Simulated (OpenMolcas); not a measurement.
# SnO (tin(ii) oxide): r2SCAN/def2-TZVPD (RICD fitting, core potential, fitting threshold 0.001)

Aim: the vertical singlet–triplet gap of SnO (tin(ii) oxide) at r2SCAN/def2-TZVPD (RICD fitting, core potential, fitting threshold 0.001), from 2 runs. 

The calculation is run with OpenMolcas 26.06.

**1. The molecule**

SnO has 2 atoms, charge 0, and is taken as a singlet. SMILES: `[O]=[Sn]`. The shape comes from GFN2-xTB, which is rough for such elements, and wasn't checked as a minimum.

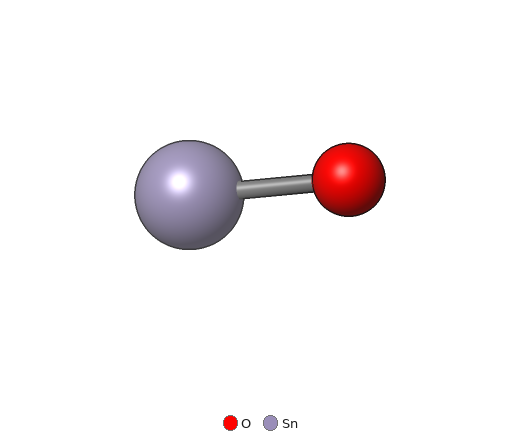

The structure, seen from a chosen angle (oxygen red, tin purple).

**2. Energy and forces at r2SCAN/def2-TZVPD (RICD fitting, core potential, fitting threshold 0.001)**

File job.input:

```
* OSn Kohn-Sham DFT

&GATEWAY
 BasLib=$CurrDir
 Coord
 2
 bohr
 O      0.00000000     0.00000000     0.00000000
 Sn     0.00000000     0.00000000     3.40827224
 Basis=def2-TZVPD
 Group=NoSym
 RICD
 CDThreshold=0.001

&SEWARD

&SCF
 KSDFT=2
 1.0 MGGA_X_R2SCAN
 1.0 MGGA_C_R2SCAN
 PrOrbitals=0

&ALASKA
```

The basis set def2-TZVPD is read from a file made from the Basis Set Exchange's data (not shown).

Command:

```sh
$ export MOLCAS_MEM=1860
$ pymolcas job.input > job.log
```

What it wrote (excerpt; [...] marks lines left out):

```text
--- Start Module: gateway ---
[...]
--- Stop Module: gateway /rc=_RC_ALL_IS_WELL_ ---
[...]
      Basis functions           96
[...]
--- Start Module: scf ---
[...]
       Convergence after  18 Iterations
[...]
::    Total KS-DFT energy                            -289.5984498642
[...]
      Total spin, S                                     0.0000000000
[...]
      Total electronic charge=   30.000000
      Total            charge=   -0.000000
[...]
      Dipole Moment (debye):
      Origin of the operator (angstrom)=    0.0000    0.0000    1.5913
                   X=  4.7082E-16               Y=  1.3916E-15               Z=  3.9844E+00           Total=  3.9844E+00
      Quadrupole Moment (debye*angstrom):
[...]
--- Stop Module: scf /rc=_RC_ALL_IS_WELL_ ---
[...]
--- Start Module: alaska ---
[...]
 *              Molecular gradients               *
 **************************************************
  Irreducible representation: a
 ------------------------------------------------------------------------------------------
                              X                       Y                       Z
 ------------------------------------------------------------------------------------------
  O1                1.21071162721665E-15    9.70613587037118E-15    1.92524017112241E-02
  SN2              -1.21135558401480E-15   -9.72074549464541E-15   -1.92524017112135E-02
 ------------------------------------------------------------------------------------------
--- Stop Module: alaska /rc=_RC_ALL_IS_WELL_ ---
[...]
```

Wall time 6.9 s (1 thread of AMD EPYC 9R14 (Zen 4), shared host); peak memory 0.1 GiB.

**3. The triplet**

File job.inp:

```
&gateway
baslib=$CurrDir
coord
2
bohr
O      0.00000000     0.00000000     0.00000000
Sn     0.00000000     0.00000000     3.40827224
basis=def2-TZVPD
group=NoSym
ricd
cdthreshold=0.001
&seward
&scf
uhf
spin=3
ksdft=2
1.0 MGGA_X_R2SCAN
1.0 MGGA_C_R2SCAN
prorbitals=0
&alaska
```

The basis set def2-TZVPD is read from a file made from the Basis Set Exchange's data (not shown).

Command:

```sh
$ export MOLCAS_MEM=1860
$ pymolcas job.inp > job.log
```

What it wrote (excerpt; [...] marks lines left out):

```text
--- Start Module: gateway ---
[...]
--- Stop Module: gateway /rc=_RC_ALL_IS_WELL_ ---
[...]
      Basis functions           96
[...]
--- Start Module: scf ---
[...]
       Convergence after  27 Iterations
[...]
::    Total KS-DFT energy                            -289.4876584505
[...]
      Total spin, S                                     1.0041156364
[...]
      Total electronic charge=   30.000000
      Total            charge=   -0.000000
[...]
      Dipole Moment (debye):
      Origin of the operator (angstrom)=    0.0000    0.0000    1.5913
                   X= -1.0158E-14               Y= -3.3026E-15               Z=  2.7166E+00           Total=  2.7166E+00
      Quadrupole Moment (debye*angstrom):
[...]
--- Stop Module: scf /rc=_RC_ALL_IS_WELL_ ---
[...]
--- Start Module: alaska ---
[...]
 *              Molecular gradients               *
 **************************************************
  Irreducible representation: a
 ------------------------------------------------------------------------------------------
                              X                       Y                       Z
 ------------------------------------------------------------------------------------------
  O1                2.47798422334705E-15    9.22718809434744E-15    1.80727103041580E-01
  SN2              -2.47492304627566E-15   -9.24301744523855E-15   -1.80727103041558E-01
 ------------------------------------------------------------------------------------------
--- Stop Module: alaska /rc=_RC_ALL_IS_WELL_ ---
[...]
```

Run time: 11 s. Hardware: 1 thread of AMD EPYC 9R14 (Zen 4), shared host; peak memory 0.1 GiB.

**4. What came out**

At r2SCAN/def2-TZVPD (RICD fitting, core potential, fitting threshold 0.001):

```
                                        quantity          value
                           singlet: total energy  -289.59845 Eh
                          singlet: dipole moment         3.98 D
                            singlet: HOMO energy       -6.75 eV
                            singlet: LUMO energy       -2.86 eV
                          singlet: HOMO–LUMO gap        3.88 eV
               singlet: largest force on an atom     0.990 eV/Å
                           triplet: total energy  -289.48766 Eh
                          triplet: dipole moment         2.72 D
     triplet: HOMO energy (highest over α and β)       -3.93 eV
                                   triplet: ⟨S²⟩          2.012
vertical energy of the triplet above the singlet       3.015 eV
```

**Reading.** This program's gradients are faulty for this kind of reference, so any forces in the log (triplet) can't be trusted; the energy can. At this shape the triplet lies 3.01 eV (291 kJ/mol) above the singlet. The largest force (singlet) is 0.99 eV/Å: the shape isn't a stationary point for this species at this level.
